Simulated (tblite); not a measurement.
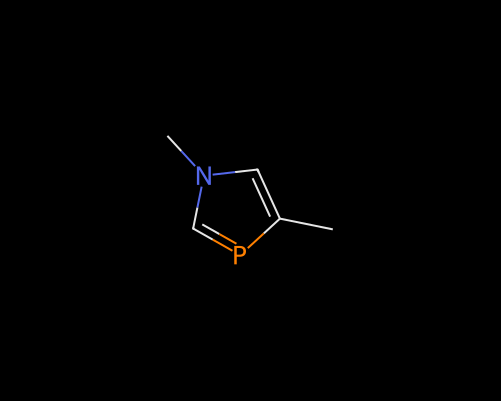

Figure made from data computed with tblite.

### Write the SMILES.

Cc1cn(C)cp1

### What is the molecular formula?

C5H8NP.

### An optimisation with GFN2-xTB gave a structure of which point group?

Cs.
